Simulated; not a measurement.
## Electronic structure of AlBrClFH₂O in real space

```xyz
7

Al    0.1270   -0.5655   -0.1212
F     0.1087   -0.0061    1.7931
Cl    1.8302    0.3996   -0.8537
O    -1.3861   -0.1180   -0.7132
H    -2.1861   -0.6397   -0.7701
Br    0.4183   -2.7086    0.6990
H     0.2601   -0.8758    2.1585
```

These are results of RKS r2SCANh-D4/def2-SVP, not measurements.

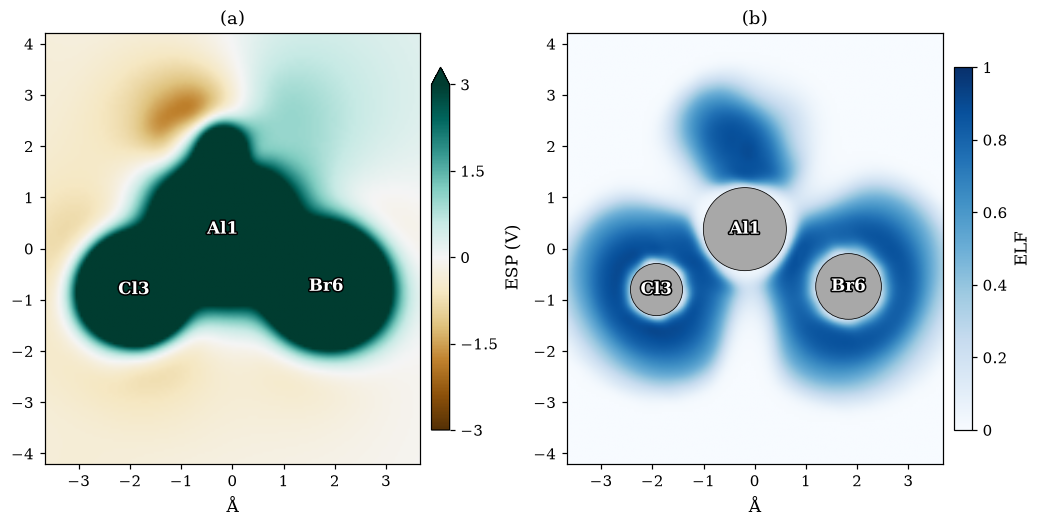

Figure 1. (a) molecular electrostatic potential; (b) ELF on the plane of atoms Cl3, Al1 and Br6. Grey discs cover the atomic cores in the ELF map.

**What does the map show?**

The plane passes through Al, Cl and Br nuclei.
Al–Cl (2.09 Å): the ELF peaks at about 0.90 in the valence shell of Cl, 0.9 Å from its nucleus, and is about 0.85 at the midpoint.
Al–Br (2.31 Å): the ELF peaks at about 0.85 in the valence shell of Br, 1.1 Å from its nucleus, and is about 0.85 at the midpoint.
The ELF also peaks beside Br6 and Cl3, away from the bonds: lone-pair regions.
In this plane, outside the dense part of the molecule, the potential is most negative (−1.8 V) near O4, which lies off the plane.

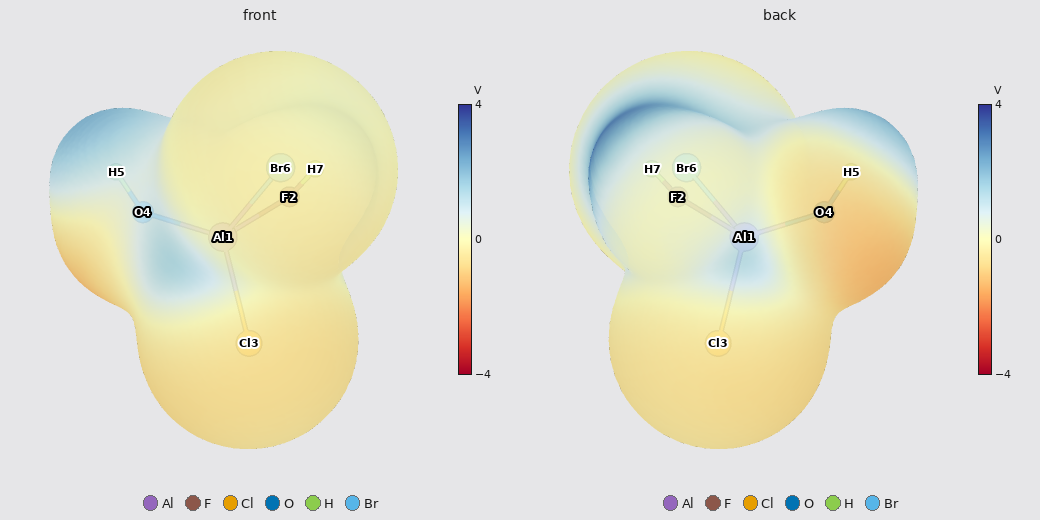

Figure 2. The electrostatic potential painted on the density surface at 0.001 e/bohr³, seen from the front and from behind; the colour scale runs from red (negative) to blue (positive).

**Describe the electrostatic potential map.**

The most negative region (about −1.3 V, or −30 kcal/mol for a unit charge) lies over O4, the most positive (about +3.0 V, or +69 kcal/mol for a unit charge) over H7. O4 is a likely acceptor of a hydrogen bond.

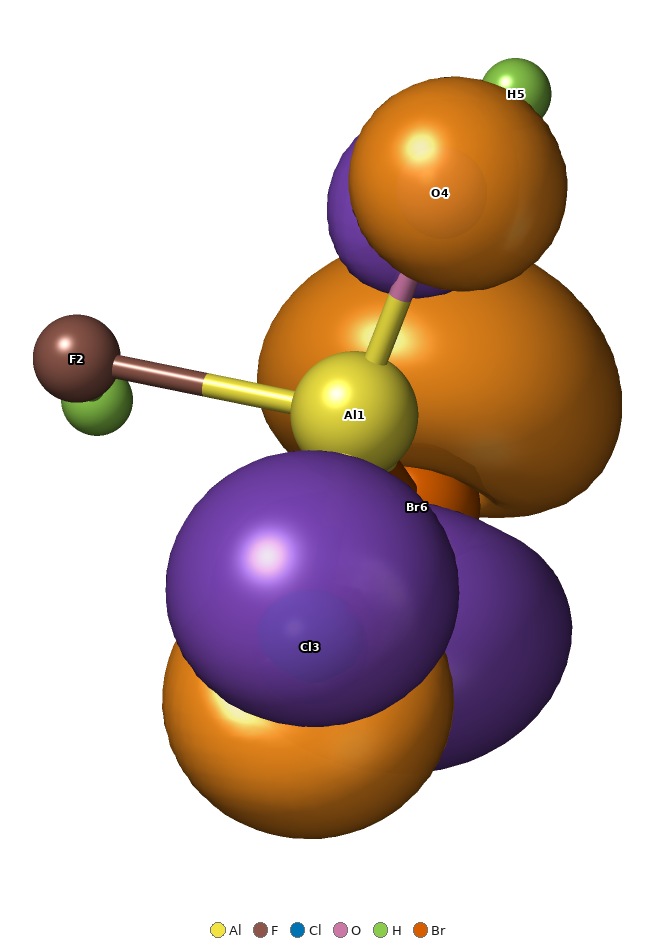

Figure 3. The HOMO at ±0.1 Å⁻³ᐟ² (orange and purple are the two phases), seen at an oblique angle.

**Where does this orbital lie, and at what energy?**

It lies mainly on Br6 (about 60 %), Cl3 (about 25 %) and O4 (about 10 %). Its energy is −8.09 eV.

Cost: the r2SCANh-D4/def2-SVP relaxation behind this (7 atoms in its input) took 22 s of wall time on 4 threads of Arm Neoverse V2, with a peak memory of 0.28 GiB. Launch command: `dft run input.yaml --threads 4 --pin off --max-ram 5120MiB --backend cpu --events-out ev --progress --plain --runs-dir out`. The host was shared with other jobs. The program was a development build.
